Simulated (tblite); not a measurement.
Run report: C$_{6}$H$_{9}$NO$_{2}$Si, geometry relaxation (part 1 of 4)

The run: geometry relaxation of C$_{6}$H$_{9}$NO$_{2}$Si, SMILES CC(=O)O[SiH2]n1cccc1. Method and program: GFN2-xTB geometry optimisation, gas phase (tblite 0.8.0).

It belongs to a series of runs on one base structure; here: H on Si replaced by OCOCH3.

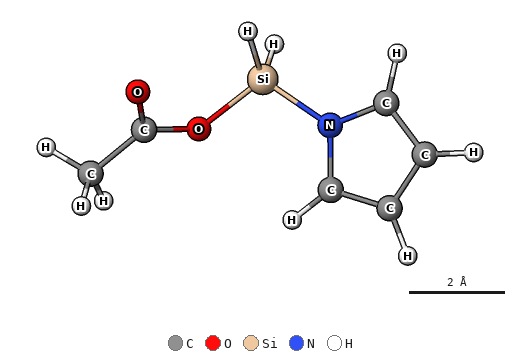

Fig. 1: The starting structure (ball-and-stick view, seen on its broad side).

### Input
```
{"job": {"kind": "relax", "xc": "GFN2-xTB", "basis": "xTB"}, "charge": 0, "multiplicity": 1}
C      3.644600     0.831400     0.355700
C      2.519300    -0.162600     0.398300
O      2.511400    -1.045600     1.314700
O      1.511300    -0.155000    -0.520500
Si     0.177100    -1.276100    -0.537100
N     -1.354400    -0.397100    -0.281700
C     -1.430900     0.965600    -0.200700
C     -2.748300     1.269900     0.013600
C     -3.472500     0.088300     0.053900
C     -2.572400    -0.944600    -0.127400
H      3.647100     1.442200     1.281500
H      3.506200     1.475000    -0.526000
H      4.622300     0.325800     0.323600
H      0.202000    -1.911600    -1.880900
H      0.353600    -2.365400     0.417000
H     -0.611300     1.651300    -0.267600
H     -3.195700     2.251600     0.127100
H     -4.551600    -0.022000     0.201700
H     -2.767700    -2.011800    -0.152600
```

The first line tells a small driver script what to run in tblite; the rest is the geometry in Å.

Run as:
```bash
OMP_NUM_THREADS=1 python <driver script> task.json out
```

### What the program printed
```
step      E/eV     max force
  0    -824.02218    4.653
  1    -824.22077    4.961
  2    -824.36717    1.172
  3    -824.40652    0.638
  4    -824.46279    0.838
  5    -824.48687    0.681
  6    -824.52137    0.428
  7    -824.54601    0.443
  8    -824.57180    0.583
  9    -824.59084    0.455
 10    -824.60386    0.352
 11    -824.61206    0.236
 12    -824.61899    0.273
 13    -824.62555    0.259
 14    -824.63122    0.211
 15    -824.63544    0.184
 16    -824.63854    0.148
 17    -824.64105    0.166
 18    -824.64317    0.144
 19    -824.64504    0.114
 20    -824.64661    0.148
 21    -824.64793    0.141
 22    -824.64919    0.113
 23    -824.65047    0.112
 24    -824.65159    0.081
 25    -824.65251    0.091
 26    -824.65332    0.074
 27    -824.65409    0.070
 28    -824.65478    0.078
 29    -824.65533    0.064
 30    -824.65579    0.055
 31    -824.65624    0.062
 32    -824.65672    0.048
 33    -824.65720    0.054
 34    -824.65764    0.050
 35    -824.65810    0.055
 36    -824.65861    0.060
 37    -824.65906    0.045
 38    -824.65941    0.040
 39    -824.65971    0.043
 40    -824.66006    0.048
 41    -824.66049    0.057
 42    -824.66092    0.058
 43    -824.66123    0.047
 44    -824.66147    0.037
 45    -824.66174    0.040
 46    -824.66216    0.062
 47    -824.66278    0.082
 48    -824.66356    0.081
 49    -824.66437    0.060
 50    -824.66511    0.068
 51    -824.66573    0.062
 52    -824.66642    0.081
 53    -824.66738    0.099
 54    -824.66869    0.102
 55    -824.67021    0.125
 56    -824.67144    0.073
 57    -824.66863    0.625
 58    -824.67248    0.070
 59    -824.67294    0.073
 60    -824.67434    0.383
 61    -824.67629    0.087
 62    -824.67772    0.095
 63    -824.68199    0.430
 64    -824.68404    0.126
 65    -824.68559    0.106
 66    -824.68568    1.002
 67    -824.69216    0.097
 68    -824.69446    0.124
 69    -824.69576    0.910
 70    -824.70144    0.114
 71    -824.70372    0.121
 72    -824.70854    0.748
 73    -824.71301    0.095
 74    -824.71492    0.089
 75    -824.71799    0.284
 76    -824.71929    0.112
 77    -824.72121    0.062
 78    -824.72235    0.052
 79    -824.72303    0.064
 80    -824.72362    0.072
 81    -824.72440    0.080
 82    -824.72529    0.106
 83    -824.72629    0.104
 84    -824.72721    0.080
 85    -824.72805    0.055
 86    -824.72874    0.054
 87    -824.72917    0.203
 88    -824.72966    0.077
 89    -824.73020    0.039
 90    -824.73111    0.073
 91    -824.73198    0.096
 92    -824.73331    0.130
 93    -824.73471    0.142
 94    -824.73626    0.109
 95    -824.73763    0.067
 96    -824.73861    0.056
 97    -824.73929    0.056
 98    -824.73992    0.065
 99    -824.74057    0.073
100    -824.74119    0.127
101    -824.74179    0.066
102    -824.74237    0.052
103    -824.74286    0.064
104    -824.74359    0.059
105    -824.74417    0.051
106    -824.74459    0.034
107    -824.74490    0.034
108    -824.74519    0.048
109    -824.74550    0.062
110    -824.74589    0.075
111    -824.74637    0.066
112    -824.74692    0.060
113    -824.74748    0.050
114    -824.74801    0.065
115    -824.74854    0.065
116    -824.74917    0.076
117    -824.74987    0.057
118    -824.75069    0.061
119    -824.75146    0.079
120    -824.75232    0.086
121    -824.75294    0.062
122    -824.75330    0.035
123    -824.75349    0.032
124    -824.75366    0.028
125    -824.75379    0.040
126    -824.75387    0.026
127    -824.75392    0.032
128    -824.75395    0.016
129    -824.75398    0.011
130    -824.75399    0.005
```

### Trajectory as extended XYZ (Å, eV, eV/Å), 43 of the 131 frames kept, from step=0 to step=130
```
19
Properties=species:S:1:pos:R:3:forces:R:3 step=0 energy=-824.02218
C     3.6446    0.8314    0.3557   -0.3960   0.5320  -0.5380
C     2.5193   -0.1626    0.3983   -0.8960  -3.5810   2.8320
O     2.5114   -1.0456    1.3147   -0.0790   2.9090  -3.0780
O     1.5113   -0.1550   -0.5205    0.2810  -0.3720   0.9250
Si    0.1771   -1.2761   -0.5371    0.4790   0.2880  -0.1570
N    -1.3544   -0.3971   -0.2817    2.7650  -0.4570  -0.2890
C    -1.4309    0.9656   -0.2007   -1.0870   0.2500   0.2360
C    -2.7483    1.2699    0.0136    0.0390   1.3270   0.0090
C    -3.4725    0.0883    0.0539   -0.7300  -1.4880   0.0300
C    -2.5724   -0.9446   -0.1274   -1.4220   0.2200   0.1770
H     3.6471    1.4422    1.2815   -0.1840  -0.3760  -0.5420
H     3.5062    1.4750   -0.5260    0.2470  -0.1150   0.3590
H     4.6223    0.3258    0.3236   -0.5380   0.0410  -0.0870
H     0.2020   -1.9116   -1.8809    0.0840   0.5230   0.2210
H     0.3536   -2.3654    0.4170   -0.0850   0.2830   0.1420
H    -0.6113    1.6513   -0.2676    0.1950  -0.3200  -0.0790
H    -3.1957    2.2516    0.1271    0.3080  -0.2210  -0.0490
H    -4.5516   -0.0220    0.2017    0.6920   0.0970  -0.0810
H    -2.7677   -2.0118   -0.1526    0.3280   0.4610  -0.0340
19
Properties=species:S:1:pos:R:3:forces:R:3 step=3 energy=-824.40652
C     3.6271    0.8341    0.3436   -0.3650  -0.1390  -0.1920
C     2.5049   -0.1968    0.4189   -0.0660  -0.4540   0.4430
O     2.5081   -1.0271    1.2932   -0.0190   0.1390  -0.1770
O     1.5116   -0.1698   -0.4950   -0.1220  -0.1780   0.2490
Si    0.2008   -1.2690   -0.5423    0.2720   0.1000   0.0440
N    -1.3131   -0.4017   -0.2829    0.2590   0.0850   0.0650
C    -1.4487    0.9703   -0.1952   -0.0870  -0.0530   0.0680
C    -2.7546    1.2810    0.0133   -0.1140   0.1320  -0.0030
C    -3.4786    0.0683    0.0536    0.0520  -0.1610  -0.0270
C    -2.5800   -0.9387   -0.1272    0.2810   0.0790  -0.0480
H     3.6389    1.4311    1.2641   -0.2420  -0.1570  -0.2540
H     3.5120    1.4755   -0.5210    0.0250   0.0870  -0.0660
H     4.6013    0.3276    0.3190   -0.4190  -0.0260  -0.1320
H     0.2062   -1.8930   -1.8749    0.1410   0.3940   0.0150
H     0.3506   -2.3546    0.4220   -0.0610   0.2350   0.1150
H    -0.6094    1.6383   -0.2699    0.0190  -0.2170  -0.0400
H    -3.1896    2.2551    0.1266    0.1100   0.0550  -0.0130
H    -4.5400   -0.0216    0.2005    0.1120  -0.0680  -0.0130
H    -2.7575   -1.9997   -0.1538    0.2260   0.1470  -0.0340
19
Properties=species:S:1:pos:R:3:forces:R:3 step=6 energy=-824.52137
C     3.5709    0.8161    0.3132    0.0930   0.0580   0.0440
C     2.4890   -0.2279    0.4438   -0.0560  -0.0200   0.0450
O     2.5088   -1.0512    1.3155    0.0770  -0.0340   0.0590
O     1.4985   -0.1895   -0.4556   -0.0050   0.1570  -0.0560
Si    0.2289   -1.2577   -0.5334   -0.4230  -0.0310   0.0570
N    -1.2797   -0.3869   -0.2708   -0.1580   0.0220   0.0330
C    -1.4542    0.9727   -0.1842    0.1080   0.1000   0.0030
C    -2.7641    1.2837    0.0113    0.2700  -0.0100  -0.0110
C    -3.4620    0.0545    0.0481    0.0500   0.1040  -0.0190
C    -2.5377   -0.9294   -0.1333   -0.1250  -0.0500   0.0640
H     3.5934    1.4074    1.2253   -0.2110   0.0750   0.0960
H     3.5076    1.4862   -0.5356   -0.3270  -0.1400  -0.1400
H     4.5353    0.3167    0.2941    0.0430  -0.2110  -0.1240
H     0.2328   -1.8242   -1.8768    0.1470   0.2010  -0.1390
H     0.3397   -2.3169    0.4453   -0.0410  -0.0390   0.1990
H    -0.6043    1.6066   -0.2763    0.2280   0.2630  -0.0060
H    -3.1750    2.2696    0.1247    0.0060  -0.0800  -0.0220
H    -4.5224   -0.0385    0.1977    0.1110  -0.1750  -0.0440
H    -2.7152   -1.9820   -0.1604    0.2130  -0.1900  -0.0400
19
Properties=species:S:1:pos:R:3:forces:R:3 step=9 energy=-824.59084
C     3.5387    0.8070    0.2962    0.0300  -0.0670   0.1050
C     2.4706   -0.2498    0.4653    0.0150   0.0150  -0.0140
O     2.5182   -1.0750    1.3401   -0.0810   0.2690  -0.3580
O     1.4819   -0.1879   -0.4304   -0.1690  -0.1600   0.1750
Si    0.2012   -1.2547   -0.5179    0.2810  -0.1020  -0.0720
N    -1.2736   -0.3709   -0.2572   -0.0110  -0.0440  -0.0170
C    -1.4332    0.9886   -0.1770    0.2390   0.0370  -0.0510
C    -2.7411    1.2889    0.0093   -0.1670  -0.0030   0.0370
C    -3.4420    0.0556    0.0416    0.0310   0.0350   0.0260
C    -2.5216   -0.9297   -0.1292    0.0250   0.0220   0.0220
H     3.5302    1.4005    1.2084    0.0650   0.0770   0.0070
H     3.4551    1.4705   -0.5648   -0.3070  -0.3160   0.0720
H     4.4902    0.2809    0.2577    0.0810   0.0630  -0.0050
H     0.2742   -1.7414   -1.8965    0.0380   0.0860   0.0370
H     0.3241   -2.2914    0.4897   -0.0840  -0.0390   0.0240
H    -0.5726    1.6167   -0.2810    0.0140   0.1260   0.0490
H    -3.1627    2.2691    0.1200   -0.0210  -0.0250  -0.0150
H    -4.4952   -0.0750    0.1893   -0.0370   0.0150  -0.0290
H    -2.6522   -1.9927   -0.1709    0.0590   0.0100   0.0080
19
Properties=species:S:1:pos:R:3:forces:R:3 step=12 energy=-824.61899
C     3.5318    0.7995    0.3001   -0.0520  -0.0020  -0.0260
C     2.4649   -0.2465    0.4632   -0.0350   0.0100   0.0060
O     2.5151   -1.0722    1.3290   -0.0220  -0.2210   0.1580
O     1.4624   -0.1931   -0.4113    0.0370   0.1760  -0.0620
Si    0.2071   -1.2655   -0.5155   -0.0430  -0.0420   0.0530
N    -1.2662   -0.3686   -0.2557    0.1540   0.0370  -0.0260
C    -1.4172    0.9953   -0.1780   -0.0570  -0.0270   0.0000
C    -2.7329    1.2890    0.0102    0.0330   0.0220  -0.0080
C    -3.4343    0.0577    0.0425    0.0070  -0.0710   0.0140
C    -2.5130   -0.9280   -0.1254    0.1290   0.0030  -0.0240
H     3.5170    1.4073    1.2044    0.1190   0.0200  -0.0550
H     3.4018    1.4320   -0.5702   -0.1300  -0.0540  -0.0630
H     4.4856    0.2759    0.2455    0.0120   0.1330   0.0400
H     0.2934   -1.7060   -1.9029    0.0300  -0.0200  -0.0280
H     0.3091   -2.2896    0.5071   -0.0700  -0.0800  -0.0300
H    -0.5590    1.6360   -0.2769   -0.1230  -0.0510   0.0520
H    -3.1620    2.2666    0.1168    0.0040  -0.0140  -0.0090
H    -4.4887   -0.0853    0.1829    0.0200   0.0820  -0.0180
H    -2.6248   -1.9952   -0.1732   -0.0120   0.1000   0.0280
19
Properties=species:S:1:pos:R:3:forces:R:3 step=15 energy=-824.63544
C     3.5161    0.7922    0.2982   -0.0120   0.0250  -0.0150
C     2.4555   -0.2536    0.4732    0.0150  -0.1110   0.1460
O     2.5070   -1.0918    1.3306   -0.0530  -0.0710  -0.0150
O     1.4515   -0.1794   -0.3982    0.0610  -0.0120   0.0560
Si    0.2151   -1.2760   -0.5095   -0.0070   0.1190  -0.0290
N    -1.2442   -0.3614   -0.2565   -0.1320   0.0170   0.0250
C    -1.4121    0.9981   -0.1780    0.0050   0.0410   0.0180
C    -2.7273    1.2878    0.0099   -0.0080  -0.0230  -0.0060
C    -3.4220    0.0517    0.0439    0.0760   0.0310  -0.0370
C    -2.4885   -0.9231   -0.1259   -0.0950   0.0270   0.0090
H     3.5219    1.4149    1.1907    0.0200   0.0610  -0.0310
H     3.3439    1.3961   -0.5833   -0.0230   0.0520  -0.0670
H     4.4802    0.2913    0.2401    0.0100   0.0480  -0.0290
H     0.3132   -1.6797   -1.9094    0.0260  -0.0750   0.0220
H     0.2871   -2.2987    0.5163   -0.0270  -0.0830  -0.0620
H    -0.5636    1.6438   -0.2669    0.0460   0.0720   0.0150
H    -3.1602    2.2644    0.1131    0.0140  -0.0260  -0.0040
H    -4.4798   -0.0824    0.1754    0.0790   0.0030  -0.0080
H    -2.6038   -1.9850   -0.1713    0.0040  -0.0970   0.0110
19
Properties=species:S:1:pos:R:3:forces:R:3 step=19 energy=-824.64504
C     3.5089    0.7926    0.2974    0.0030  -0.0080   0.0190
C     2.4568   -0.2650    0.4917    0.0160   0.0260  -0.0370
O     2.4974   -1.1160    1.3345    0.0980   0.0050   0.0590
O     1.4553   -0.1769   -0.3824   -0.0320  -0.0250   0.0260
Si    0.2166   -1.2663   -0.5089   -0.0250  -0.0540   0.0010
N    -1.2455   -0.3571   -0.2545    0.0700   0.0020   0.0070
C    -1.4079    1.0042   -0.1757   -0.0010  -0.0170   0.0100
C    -2.7238    1.2890    0.0086    0.0140   0.0270  -0.0080
C    -3.4151    0.0542    0.0397   -0.0190  -0.0230  -0.0120
C    -2.4877   -0.9249   -0.1263    0.0310   0.0320  -0.0080
H     3.5303    1.4316    1.1783   -0.0490   0.0410  -0.0240
H     3.3141    1.3836   -0.5935   -0.0050  -0.0380   0.0600
H     4.4820    0.3101    0.2325   -0.0070  -0.0020  -0.0530
H     0.3252   -1.6860   -1.9053    0.0200  -0.0230   0.0380
H     0.2715   -2.3149    0.4992   -0.0190   0.0120  -0.1030
H    -0.5617    1.6578   -0.2583   -0.0030  -0.0280   0.0100
H    -3.1600    2.2620    0.1114   -0.0170   0.0430   0.0040
H    -4.4690   -0.0781    0.1715   -0.0780  -0.0090   0.0060
H    -2.5972   -1.9907   -0.1671    0.0020   0.0370   0.0060
19
Properties=species:S:1:pos:R:3:forces:R:3 step=22 energy=-824.64919
C     3.5027    0.7907    0.2987    0.0060   0.0150  -0.0110
C     2.4590   -0.2721    0.5021    0.0070  -0.0200   0.0370
O     2.5064   -1.1265    1.3417    0.1010   0.0380   0.0190
O     1.4517   -0.1819   -0.3645    0.0080   0.0210   0.0020
Si    0.2162   -1.2665   -0.5094   -0.0130  -0.0020  -0.0220
N    -1.2393   -0.3532   -0.2510   -0.0370   0.0230   0.0060
C    -1.4038    1.0077   -0.1724   -0.0310   0.0170   0.0050
C    -2.7211    1.2925    0.0067   -0.0340  -0.0130   0.0020
C    -3.4131    0.0550    0.0353   -0.0050   0.0220   0.0070
C    -2.4819   -0.9219   -0.1274   -0.0130   0.0330   0.0040
H     3.5241    1.4469    1.1663   -0.0270  -0.0110   0.0210
H     3.2917    1.3697   -0.5934   -0.0200   0.0210  -0.0350
H     4.4790    0.3190    0.2180    0.0100  -0.0140   0.0060
H     0.3381   -1.6880   -1.8993    0.0140  -0.0250  -0.0610
H     0.2582   -2.3236    0.4782   -0.0070  -0.1060   0.0380
H    -0.5582    1.6630   -0.2520   -0.0110  -0.0360   0.0100
H    -3.1609    2.2661    0.1105    0.0230  -0.0230  -0.0070
H    -4.4697   -0.0790    0.1689    0.0320   0.0040  -0.0180
H    -2.5887   -1.9887   -0.1645   -0.0020   0.0550  -0.0020
19
Properties=species:S:1:pos:R:3:forces:R:3 step=25 energy=-824.65251
C     3.5001    0.7925    0.2981   -0.0090   0.0320  -0.0410
C     2.4644   -0.2766    0.5118    0.0360   0.0200   0.0040
O     2.5301   -1.1288    1.3518    0.0060   0.0100  -0.0260
O     1.4502   -0.1864   -0.3492    0.0040  -0.0650   0.0640
Si    0.2136   -1.2686   -0.5121    0.0240  -0.0280   0.0230
N    -1.2383   -0.3484   -0.2478   -0.0140  -0.0200  -0.0120
C    -1.4054    1.0117   -0.1692    0.0110  -0.0030  -0.0070
C    -2.7233    1.2952    0.0054    0.0070   0.0170   0.0080
C    -3.4144    0.0585    0.0326    0.0010   0.0200   0.0090
C    -2.4808   -0.9153   -0.1278   -0.0240  -0.0170   0.0070
H     3.5153    1.4571    1.1603    0.0180  -0.0470   0.0070
H     3.2760    1.3638   -0.5957   -0.0080   0.0310  -0.0470
H     4.4784    0.3243    0.2081   -0.0150   0.0290   0.0470
H     0.3485   -1.6965   -1.9016   -0.0050   0.0220  -0.0220
H     0.2478   -2.3442    0.4619   -0.0090  -0.0270   0.0080
H    -0.5571    1.6614   -0.2457    0.0100   0.0280   0.0080
H    -3.1598    2.2685    0.1092   -0.0110   0.0240  -0.0030
H    -4.4697   -0.0788    0.1650    0.0010   0.0080  -0.0170
H    -2.5854   -1.9801   -0.1626   -0.0220  -0.0340  -0.0090
```

Time and hardware: the GFN2-xTB geometry optimisation behind this (19 atoms in its input) needed 1.2 s of wall time on one thread of Arm Neoverse V1, with a peak memory of 0.18 GiB. The host was shared, so the time is rough.
